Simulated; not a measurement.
# Geometry relaxation of C2H5FOSi (part 2 of 2)

Continued. System: C2H5FOSi. Method: RKS PBE-D4/def2-SVP. It belongs to a series of runs on one base structure; here: end point B relaxed.

Geometry of the input (Å):
```
F  -2.6074  0.8492  0.3866
C  -1.4729  1.1366  0.9588
C  -0.3775  0.5512  0.5438
O  -0.2500  -0.3360  -0.4829
Si 1.0964  -1.0752  -0.9775
H  -1.5685  1.8685  1.7627
H  0.6292  0.7598  1.0426
H  0.8806  -1.9725  -2.1018
H  1.6821  -1.8087  0.2188
H  -0.7162  -0.5310  -1.3342
```

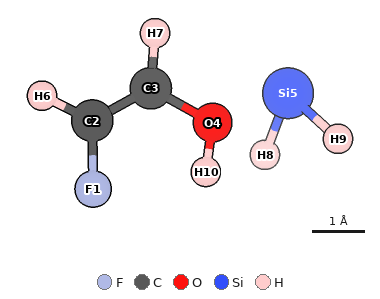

*The geometry at step 16 of the log (ball-and-stick view, seen at a tilt; atoms are numbered from 1 in the order of the input).*

Trajectory as extended XYZ, continued
```
10
Properties=species:S:1:pos:R:3:forces:R:3 step=8 energy=-14774.94448
F    -2.5886    0.7547    0.1159   -0.0140  -0.0109   0.0383
C    -1.5258    1.2181    0.8131    0.0813  -0.0254  -0.0434
C    -0.3351    0.6119    0.6804   -0.0340   0.0490   0.1123
O    -0.1635   -0.5042   -0.1071   -0.0028  -0.0103  -0.0717
Si    1.6579   -1.0052   -1.0861   -0.0064  -0.0821   0.0549
H    -1.7250    2.0817    1.4617   -0.0122   0.0235  -0.0307
H     0.5822    0.9330    1.1922   -0.0305  -0.0053  -0.0182
H     0.7313   -1.6059   -2.1788    0.0108   0.0254   0.0229
H     1.6516   -2.3331   -0.2785   -0.0095   0.0601  -0.0727
H    -0.9892   -0.7091   -0.5959    0.0174  -0.0240   0.0082
10
Properties=species:S:1:pos:R:3:forces:R:3 step=9 energy=-14774.93961 accepted=F
F    -2.5886    0.6881    0.1239    0.0939   0.0484   0.1082
C    -1.5318    1.2217    0.7844    0.0681  -0.0323  -0.0473
C    -0.3260    0.6350    0.6881   -0.0377  -0.0182   0.0231
O    -0.1264   -0.5287   -0.0310   -0.1391   0.0757   0.0392
Si    1.6885   -1.0279   -1.0113   -0.3405  -0.4831  -0.1348
H    -1.7467    2.1266    1.3760   -0.0012  -0.0942  -0.1018
H     0.5884    1.0155    1.1708   -0.1165  -0.0671  -0.0682
H     0.7125   -1.4131   -2.1981    0.3118   0.0824   0.2577
H     1.5758   -2.4776   -0.3855   -0.0055   0.4125  -0.1832
H    -0.9498   -0.7977   -0.5003    0.1667   0.0761   0.1071
10
Properties=species:S:1:pos:R:3:forces:R:3 step=10 energy=-14774.94983
F    -2.5947    0.7133    0.1461    0.0492   0.0588  -0.0158
C    -1.5233    1.2242    0.7980   -0.1370  -0.0275   0.0669
C    -0.3362    0.6099    0.6983    0.0508  -0.0136  -0.2064
O    -0.1529   -0.5158   -0.0802    0.0499   0.0015   0.1442
Si    1.6711   -1.0117   -1.0497   -0.0429  -0.0676   0.0422
H    -1.7232    2.1257    1.3955    0.0043  -0.0554  -0.0066
H     0.5821    0.9578    1.1870    0.0229   0.0016  -0.0113
H     0.7498   -1.5116   -2.1959    0.0207   0.0275   0.0068
H     1.6008   -2.3863   -0.3334    0.0039   0.0382  -0.0441
H    -0.9776   -0.7635   -0.5488   -0.0218   0.0366   0.0240
10
Properties=species:S:1:pos:R:3:forces:R:3 step=11 energy=-14774.95668
F    -2.5967    0.6874    0.1543    0.0718   0.0434   0.0565
C    -1.5295    1.2243    0.7937   -0.0772  -0.0217  -0.0384
C    -0.3307    0.6312    0.6915    0.0140  -0.0716  -0.0937
O    -0.1435   -0.5301   -0.0347    0.0731   0.0420   0.0602
Si    1.6738   -1.0300   -1.0097   -0.0352  -0.1542  -0.0227
H    -1.7367    2.1372    1.3710    0.0015  -0.0418  -0.0277
H     0.5889    1.0080    1.1598   -0.0253  -0.0315  -0.0304
H     0.7818   -1.4387   -2.2248    0.0439   0.0694   0.1243
H     1.5535   -2.4518   -0.3852   -0.0144   0.1288  -0.0603
H    -0.9650   -0.7956   -0.4990   -0.0523   0.0371   0.0320
10
Properties=species:S:1:pos:R:3:forces:R:3 step=13 energy=-14774.96846
F    -2.5731    0.6018    0.1596    0.0488   0.0761   0.0605
C    -1.5158    1.2183    0.7424   -0.0516  -0.0037  -0.0159
C    -0.3100    0.6321    0.6927   -0.0384   0.0185  -0.0196
O    -0.1210   -0.5934    0.0816    0.0106   0.0432   0.0578
Si    1.6685   -1.0471   -0.9214   -0.0763  -0.1874  -0.1465
H    -1.7371    2.1813    1.2299    0.0072  -0.1054  -0.0594
H     0.6105    1.0603    1.1132   -0.0287  -0.0455  -0.0255
H     0.7918   -1.1811   -2.2162    0.1268  -0.0040   0.2058
H     1.4318   -2.5349   -0.5148   -0.0102   0.1789  -0.0911
H    -0.9498   -0.8954   -0.3501    0.0117   0.0292   0.0339
10
Properties=species:S:1:pos:R:3:forces:R:3 step=14 energy=-14774.97134
F    -2.5680    0.5765    0.1630    0.0453   0.0742   0.0587
C    -1.5155    1.2170    0.7280   -0.0365  -0.0129  -0.0254
C    -0.3050    0.6389    0.6933   -0.0490   0.0024  -0.0028
O    -0.1071   -0.6037    0.1197   -0.0288   0.0571   0.0473
Si    1.6787   -1.0513   -0.8937   -0.1370  -0.3034  -0.1765
H    -1.7445    2.1911    1.1888    0.0096  -0.0999  -0.0547
H     0.6122    1.0834    1.1026   -0.0168  -0.0301  -0.0173
H     0.8112   -1.1352   -2.1922    0.1031   0.1060   0.1063
H     1.3714   -2.5522   -0.5948    0.0716   0.1812   0.0349
H    -0.9376   -0.9226   -0.2979    0.0385   0.0254   0.0295
10
Properties=species:S:1:pos:R:3:forces:R:3 step=15 energy=-14774.97549
F    -2.6046    0.5628    0.2242    0.0517  -0.0686  -0.0458
C    -1.5247    1.2104    0.7153   -0.1339   0.2673   0.1169
C    -0.3141    0.6416    0.6751    0.1708  -0.1051  -0.0143
O    -0.1090   -0.6171    0.1521   -0.0448  -0.1077  -0.0874
Si    1.7074   -1.1002   -0.8676   -0.1001   0.0044   0.0269
H    -1.7311    2.2036    1.1392   -0.0077  -0.0221  -0.0053
H     0.6117    1.0985    1.0457   -0.0156   0.0944   0.0179
H     0.9011   -1.0290   -2.1917   -0.0031   0.0202   0.0157
H     1.3120   -2.5790   -0.6501   -0.0017  -0.0039   0.0072
H    -0.9529   -0.9498   -0.2254    0.0843  -0.0790  -0.0317
10
Properties=species:S:1:pos:R:3:forces:R:3 step=16 energy=-14774.98146
F    -2.5799    0.5307    0.2150   -0.0124   0.0087  -0.0048
C    -1.5193    1.2101    0.7079   -0.0078   0.0042   0.0127
C    -0.3021    0.6487    0.6740    0.0040   0.0240   0.0008
O    -0.0932   -0.6167    0.1648    0.0756  -0.0320   0.0214
Si    1.6904   -1.1150   -0.8468    0.0201   0.0012  -0.0088
H    -1.7461    2.2025    1.1214   -0.0090  -0.0090  -0.0086
H     0.6162    1.1274    1.0374    0.0098  -0.0016  -0.0053
H     0.9042   -0.9783   -2.1773   -0.0142   0.0133   0.0123
H     1.2533   -2.5890   -0.6786   -0.0150   0.0037   0.0113
H    -0.9276   -0.9784   -0.2008   -0.0512  -0.0126  -0.0309
10
Properties=species:S:1:pos:R:3:forces:R:3 step=17 energy=-14774.98187
F    -2.5791    0.5167    0.2212   -0.0059  -0.0110   0.0117
C    -1.5181    1.2033    0.7024   -0.0101   0.0226  -0.0080
C    -0.2979    0.6483    0.6670   -0.0061   0.0172   0.0251
O    -0.0835   -0.6257    0.1831    0.0802  -0.0023   0.0032
Si    1.6973   -1.1273   -0.8327   -0.0409  -0.0061  -0.0008
H    -1.7472    2.1993    1.1060    0.0003  -0.0008  -0.0194
H     0.6209    1.1391    1.0127    0.0048   0.0015   0.0199
H     0.9055   -0.9331   -2.1529    0.0108   0.0026  -0.0077
H     1.2080   -2.5877   -0.6929    0.0176  -0.0129  -0.0084
H    -0.9099   -0.9909   -0.1970   -0.0507  -0.0108  -0.0154
10
Properties=species:S:1:pos:R:3:forces:R:3 step=18 energy=-14774.98247
F    -2.5784    0.5129    0.2230    0.0068   0.0024   0.0022
C    -1.5177    1.2044    0.6986   -0.0058   0.0076  -0.0027
C    -0.2975    0.6483    0.6710   -0.0013   0.0137   0.0073
O    -0.0824   -0.6281    0.1912    0.0289  -0.0208   0.0071
Si    1.6934   -1.1291   -0.8314   -0.0159  -0.0190  -0.0118
H    -1.7469    2.2053    1.0901   -0.0008  -0.0114  -0.0089
H     0.6204    1.1397    1.0188   -0.0008  -0.0006   0.0046
H     0.9047   -0.9206   -2.1525    0.0073  -0.0074   0.0115
H     1.2111   -2.5962   -0.7069    0.0034   0.0335  -0.0063
H    -0.9110   -0.9946   -0.1851   -0.0218   0.0020  -0.0030
10
Properties=species:S:1:pos:R:3:forces:R:3 step=19 energy=-14774.98300
F    -2.5682    0.5105    0.2054   -0.0013  -0.0039  -0.0057
C    -1.5107    1.2037    0.6854   -0.0154   0.0119   0.0053
C    -0.2932    0.6418    0.6798   -0.0066  -0.0028   0.0084
O    -0.0807   -0.6422    0.2162    0.0108   0.0080  -0.0011
Si    1.6864   -1.1194   -0.8373   -0.0037  -0.0057   0.0043
H    -1.7423    2.2091    1.0630    0.0037  -0.0031  -0.0057
H     0.6221    1.1334    1.0337    0.0055  -0.0075  -0.0011
H     0.8797   -0.9030   -2.1444   -0.0051   0.0012  -0.0060
H     1.2143   -2.5879   -0.7227   -0.0005  -0.0005  -0.0024
H    -0.9116   -1.0040   -0.1621    0.0125   0.0024   0.0041
10
Properties=species:S:1:pos:R:3:forces:R:3 step=21 energy=-14774.98335
F    -2.5509    0.4963    0.1798    0.0033   0.0032  -0.0020
C    -1.5027    1.2001    0.6651    0.0111  -0.0140  -0.0042
C    -0.2855    0.6366    0.6936   -0.0228  -0.0022  -0.0040
O    -0.0671   -0.6571    0.2565   -0.0166   0.0363   0.0118
Si    1.6775   -1.1185   -0.8427    0.0028   0.0106  -0.0020
H    -1.7416    2.2138    1.0152    0.0074  -0.0087   0.0020
H     0.6245    1.1347    1.0526    0.0014  -0.0098  -0.0035
H     0.8457   -0.8564   -2.1271    0.0017  -0.0109   0.0054
H     1.1924   -2.5844   -0.7548   -0.0060  -0.0052  -0.0082
H    -0.8966   -1.0231   -0.1214    0.0177   0.0007   0.0048
10
Properties=species:S:1:pos:R:3:forces:R:3 step=22 energy=-14774.98344
F    -2.5481    0.4949    0.1740    0.0053   0.0057  -0.0007
C    -1.5022    1.1999    0.6628    0.0109  -0.0162  -0.0018
C    -0.2848    0.6374    0.6960   -0.0159   0.0024  -0.0039
O    -0.0637   -0.6557    0.2599   -0.0120   0.0234   0.0126
Si    1.6774   -1.1182   -0.8446   -0.0043   0.0004  -0.0107
H    -1.7431    2.2131    1.0129    0.0043  -0.0053   0.0015
H     0.6239    1.1356    1.0581   -0.0010  -0.0040  -0.0029
H     0.8405   -0.8578   -2.1261    0.0049   0.0008   0.0041
H     1.1882   -2.5832   -0.7590    0.0010  -0.0044   0.0021
H    -0.8923   -1.0240   -0.1171    0.0067  -0.0029  -0.0004
10
Properties=species:S:1:pos:R:3:forces:R:3 step=23 energy=-14774.98344 accepted=F
F    -2.5461    0.4941    0.1717   -0.0102  -0.0017   0.0012
C    -1.5016    1.1990    0.6626   -0.0104   0.0118  -0.0053
C    -0.2845    0.6376    0.6959    0.0101  -0.0073   0.0049
O    -0.0642   -0.6559    0.2619    0.0003   0.0000  -0.0038
Si    1.6765   -1.1176   -0.8438   -0.0053  -0.0007  -0.0114
H    -1.7427    2.2119    1.0127   -0.0005   0.0014   0.0003
H     0.6245    1.1358    1.0566    0.0020  -0.0006   0.0040
H     0.8391   -0.8559   -2.1248    0.0053   0.0011   0.0051
H     1.1871   -2.5826   -0.7595    0.0013  -0.0043   0.0024
H    -0.8922   -1.0243   -0.1162    0.0074   0.0004   0.0024
10
Properties=species:S:1:pos:R:3:forces:R:3 step=24 energy=-14774.98347
F    -2.5480    0.4956    0.1726    0.0040   0.0025  -0.0006
C    -1.5023    1.1998    0.6626    0.0049  -0.0066  -0.0004
C    -0.2849    0.6376    0.6962   -0.0096   0.0001  -0.0022
O    -0.0633   -0.6552    0.2603   -0.0068   0.0126   0.0064
Si    1.6774   -1.1182   -0.8458   -0.0022   0.0012  -0.0059
H    -1.7431    2.2126    1.0136    0.0029  -0.0032   0.0007
H     0.6235    1.1357    1.0591   -0.0002  -0.0018  -0.0015
H     0.8396   -0.8584   -2.1266    0.0024   0.0003   0.0025
H     1.1883   -2.5833   -0.7584    0.0004  -0.0032   0.0012
H    -0.8913   -1.0243   -0.1168    0.0042  -0.0019  -0.0003
```

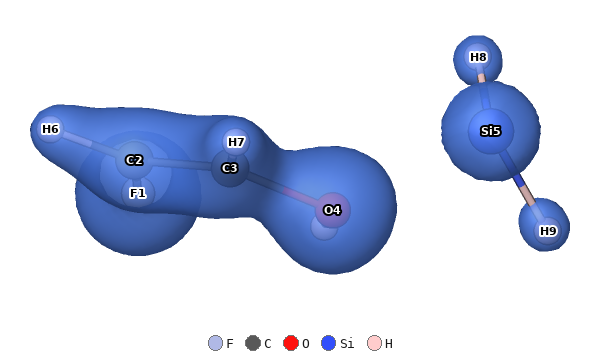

*Isosurface of the electron density at 1 e/Å³ (blue), seen from the side.*

At this value the surface falls into four separate pieces. It is pinched off along the Si···O (2.11 Å) contacts. On the grid the lowest density along these lines, outside the cores, is 0.31 e/Å³ (Si···O, 2.11 Å), 2.3 e/Å³ (C–C, 1.34 Å), 1.7 e/Å³ (C–F, 1.35 Å) and 1.8 e/Å³ (C–O, 1.38 Å).

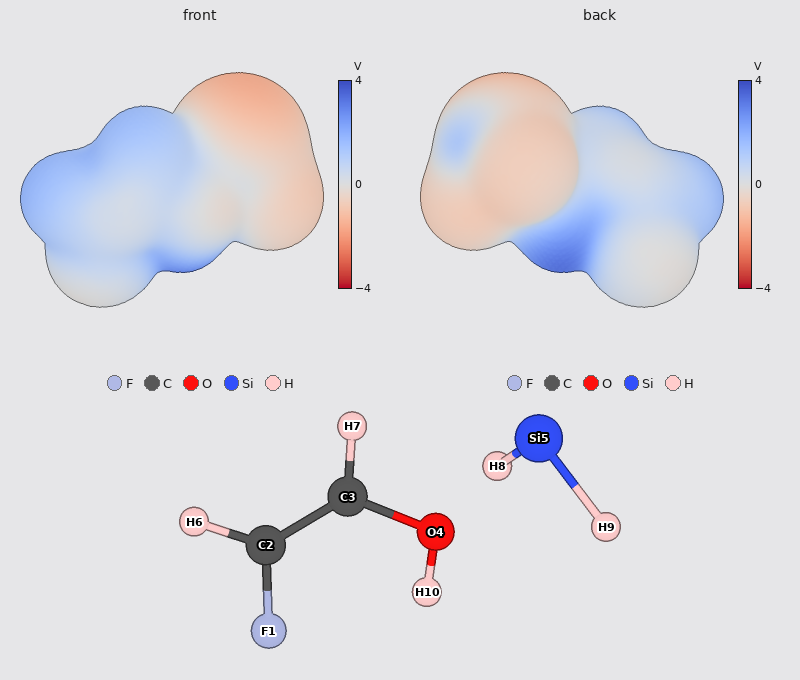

*The molecular electrostatic potential painted on the density surface at 0.002 e/bohr³, seen at a tilt and from behind; red is negative and blue positive. The bare structure is drawn below in the same view.*

Timing: the PBE-D4/def2-SVP relaxation behind this (10 atoms in its input) took 40 s on 2 threads of Arm Neoverse V2, with a peak memory of 0.14 GiB. Launch command: `dft run input.yaml --threads 2 --pin off --max-ram 3072MiB --backend cpu --events-out ev --progress --plain --runs-dir out`. The host was shared, and the program was a development build.
